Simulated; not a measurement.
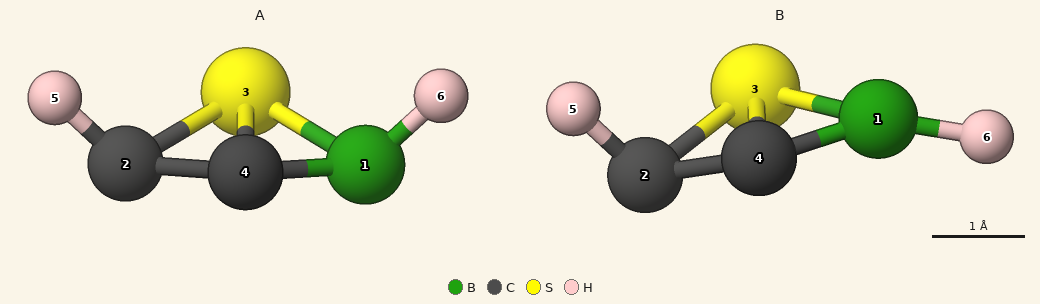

Two geometries of C2H2BS (charge −1), drawn at one scale. One is the start of a relaxation, the other its converged end. Style: ball-and-stick. Shown from a free direction.

Theory: RKS PBE-D4/def2-SVPD. (force threshold 0.03 eV/Å; at most 250 steps)

Which geometry has the lower energy?

Structure B is the relaxed one. The energy falls by 56.5 kJ/mol in 9 accepted moves (10 points after the start). The largest force component goes from 2.2 to 0.025 eV/Å. The line search rejected the trial step at point 5 of the run, counted from 0. The largest move after the best rigid fit is that of B1, 0.55 Å. By element the largest moves are B 0.55 Å, H 0.53 Å, C 0.17 Å, S 0.15 Å. Among the contacts that change: B1–S3 1.938 → 2.036 Å, B1–H6 1.150 → 1.203 Å, C2–C4 1.440 → 1.400 Å, C2–H5 1.085 → 1.121 Å. Bond angles that change, for instance: C4–B1–H6 127.6° → 150.5°, S3–B1–H6 110.5° → 130.7°, C4–C2–H5 127.6° → 114.3°.

Timing: the run behind this (6 atoms in its input) took 15 s on 2 threads of Intel Xeon Platinum 8559C. Command: `dft run in.yaml --threads 2 --pin off --events-out ev --progress --plain --max-ram 4352MiB`. The host was shared with other jobs. The program was a development build.
